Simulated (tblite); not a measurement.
**C$_{2}$H$_{9}$AsB$_{2}$O: saddle-point search**

C$_{2}$H$_{9}$AsB$_{2}$O, SMILES B[AsH]BCOC, computed with GFN2-xTB saddle search (eigenvector following) and harmonic vibrations, gas phase (tblite 0.8.0).

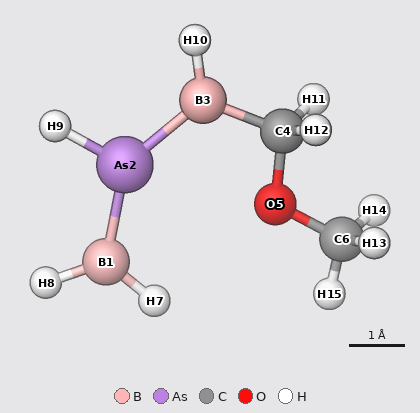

*The structure as given in the input (ball-and-stick view, seen at a tilt; atoms are numbered from 1 in the order of the input).*

Bond lengths as drawn: As–B 1.89 to 1.90 Å, As–H 1.50 Å, B–C 1.58 Å, B–H 1.17 Å, C–H 1.09 to 1.10 Å and C–O 1.40 to 1.42 Å.

## Input
```
{"job": {"xc": "GFN2-xTB", "basis": "xTB", "kind": "saddle"}, "charge": 0, "multiplicity": 1}
B      2.411987     1.014004    -0.702584
As     1.935335    -0.614987     0.122897
B      0.426457    -1.560559     0.775340
C     -0.986245    -0.884665     0.536809
O     -0.760372     0.343145    -0.143970
C     -1.927521     1.070223    -0.408330
H      1.581361     1.768663    -1.030498
H      3.541084     1.256564    -0.907710
H      3.162512    -1.397502     0.476249
H      0.495993    -2.598468     1.313118
H     -1.663407    -1.518328    -0.061620
H     -1.521867    -0.690177     1.482007
H     -2.440128     1.351198     0.521225
H     -2.624350     0.490878    -1.029977
H     -1.630838     1.970013    -0.942956
```

The first line tells a small driver script what to run in tblite; the rest is the geometry in Å.

Hardware: 1 CPU thread, shared host.

Run as:
```bash
OMP_NUM_THREADS=1 python <driver script> task.json out
```

## Log
```
step      E/eV     max force
  0    -482.19219   0.0395
  1    -482.19181   0.0301
  2    -482.19185   0.0058
  3    -482.19185   0.0000
lowest wavenumbers (cm-1): -93.7 87.9 102.9 124.1 152.6 226.7
```

## Trajectory as extended XYZ (Å, eV, eV/Å), 4 frames, from step=0 to step=3
```
15
Properties=species:S:1:pos:R:3:forces:R:3 step=0 energy=-482.19219
B     2.4120    1.0140   -0.7026    0.0010   0.0010   0.0020
As    1.9353   -0.6150    0.1229   -0.0010  -0.0100  -0.0170
B     0.4265   -1.5606    0.7753    0.0020   0.0020   0.0020
C    -0.9862   -0.8847    0.5368   -0.0060  -0.0010   0.0060
O    -0.7604    0.3431   -0.1440    0.0030   0.0070  -0.0030
C    -1.9275    1.0702   -0.4083   -0.0160  -0.0350  -0.0090
H     1.5814    1.7687   -1.0305   -0.0010   0.0010   0.0000
H     3.5411    1.2566   -0.9077   -0.0010   0.0060   0.0090
H     3.1625   -1.3975    0.4762    0.0000  -0.0040  -0.0050
H     0.4960   -2.5985    1.3131    0.0010   0.0040   0.0080
H    -1.6634   -1.5183   -0.0616    0.0020  -0.0020   0.0030
H    -1.5219   -0.6902    1.4820    0.0000   0.0010  -0.0010
H    -2.4401    1.3512    0.5212   -0.0030   0.0020   0.0040
H    -2.6244    0.4909   -1.0300    0.0120   0.0140   0.0060
H    -1.6308    1.9700   -0.9430    0.0080   0.0160  -0.0060
15
Properties=species:S:1:pos:R:3:forces:R:3 step=1 energy=-482.19181
B     2.4066    1.0073   -0.7188   -0.0030  -0.0100   0.0050
As    1.9361   -0.5978    0.1568    0.0070   0.0060  -0.0030
B     0.4261   -1.5609    0.7802    0.0020   0.0020  -0.0010
C    -0.9868   -0.8852    0.5407    0.0000   0.0010  -0.0010
O    -0.7567    0.3517   -0.1226   -0.0130  -0.0030   0.0020
C    -1.9235    1.0726   -0.4051   -0.0110   0.0050  -0.0030
H     1.5739    1.7603   -1.0454    0.0000   0.0000   0.0000
H     3.5343    1.2473   -0.9343   -0.0020  -0.0010   0.0010
H     3.1627   -1.3967    0.4757   -0.0050   0.0030  -0.0010
H     0.4966   -2.5995    1.3165    0.0000   0.0000   0.0000
H    -1.6562   -1.5138   -0.0717    0.0020   0.0030   0.0020
H    -1.5321   -0.7032    1.4830    0.0020   0.0000  -0.0040
H    -2.4682    1.3253    0.5155    0.0130  -0.0050  -0.0240
H    -2.5944    0.5029   -1.0635    0.0180   0.0160   0.0180
H    -1.6184    1.9898   -0.9071   -0.0110  -0.0170   0.0100
15
Properties=species:S:1:pos:R:3:forces:R:3 step=2 energy=-482.19185
B     2.4061    1.0076   -0.7171    0.0000  -0.0010   0.0000
As    1.9365   -0.5975    0.1576    0.0010   0.0000   0.0000
B     0.4262   -1.5614    0.7790    0.0010   0.0010   0.0000
C    -0.9867   -0.8855    0.5399    0.0000   0.0000   0.0000
O    -0.7570    0.3503   -0.1253    0.0020   0.0000   0.0000
C    -1.9234    1.0726   -0.4055    0.0020  -0.0010   0.0010
H     1.5734    1.7608   -1.0431    0.0000   0.0000   0.0000
H     3.5337    1.2481   -0.9325    0.0000   0.0000   0.0000
H     3.1626   -1.3967    0.4756   -0.0010   0.0000   0.0000
H     0.4966   -2.6004    1.3145    0.0000   0.0000   0.0000
H    -1.6570   -1.5145   -0.0708    0.0000   0.0000   0.0000
H    -1.5306   -0.7021    1.4825    0.0000   0.0000   0.0010
H    -2.4630    1.3300    0.5155   -0.0030   0.0010   0.0040
H    -2.5977    0.5021   -1.0579   -0.0030  -0.0030  -0.0040
H    -1.6196    1.9866   -0.9125    0.0020   0.0030  -0.0010
15
Properties=species:S:1:pos:R:3:forces:R:3 step=3 energy=-482.19185
B     2.4061    1.0067   -0.7186    0.0000   0.0000   0.0000
As    1.9365   -0.5980    0.1566    0.0000   0.0000   0.0000
B     0.4264   -1.5607    0.7800    0.0000   0.0000   0.0000
C    -0.9866   -0.8853    0.5402    0.0000   0.0000   0.0000
O    -0.7569    0.3518   -0.1227    0.0000   0.0000   0.0000
C    -1.9235    1.0729   -0.4048    0.0000   0.0000   0.0000
H     1.5734    1.7594   -1.0458    0.0000   0.0000   0.0000
H     3.5337    1.2473   -0.9337    0.0000   0.0000   0.0000
H     3.1627   -1.3963    0.4765    0.0000   0.0000   0.0000
H     0.4968   -2.5991    1.3167    0.0000   0.0000   0.0000
H    -1.6555   -1.5139   -0.0726    0.0000   0.0000   0.0000
H    -1.5322   -0.7038    1.4822    0.0000   0.0000   0.0000
H    -2.4671    1.3262    0.5153    0.0000   0.0000   0.0000
H    -2.5944    0.5034   -1.0617    0.0000   0.0000   0.0000
H    -1.6193    1.9893   -0.9074    0.0000   0.0000   0.0000
```

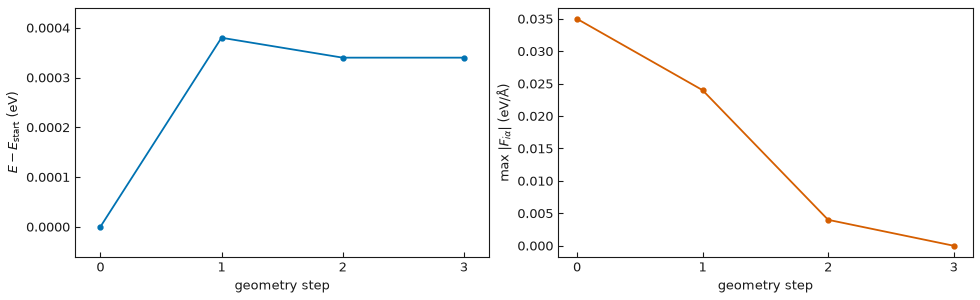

*Progress of the saddle-point search, step by step (steps are counted from 0).*

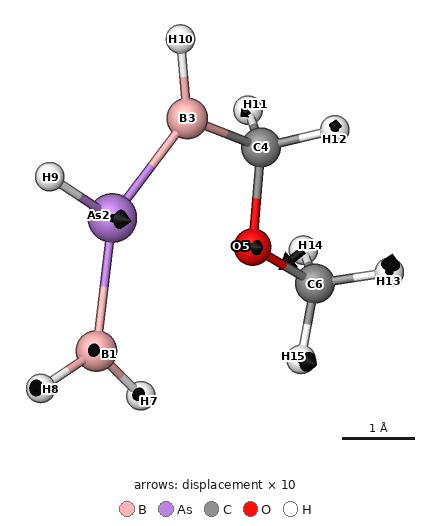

*The starting structure with the displacements as black arrows, magnified 10 times (ball-and-stick view, seen at a tilt). The two geometries are laid on each other by the best rigid fit.*

After 3 geometry steps the energy has risen by next to nothing (0.0 eV). Largest force component: 0.035 eV/Å at the start, under 0.0001 eV/Å at the end. The atom that moves furthest after the best rigid fit is H14 (0.045 Å). By element the largest moves are H 0.045 Å, As 0.038 Å, O 0.023 Å, B 0.019 Å, C 0.006 Å. (Atoms are counted from 1 in the order of the input.)

## Key numbers

| quantity | value |
| --- | --- |
| outcome | converged |
| total energy | −482.1919 eV |
| point group | Cs |
| wall time | 1.4 s |
| peak memory | 0.19 GiB |

Hardware used: one thread of AMD EPYC 9R45. The machine was shared with other jobs.
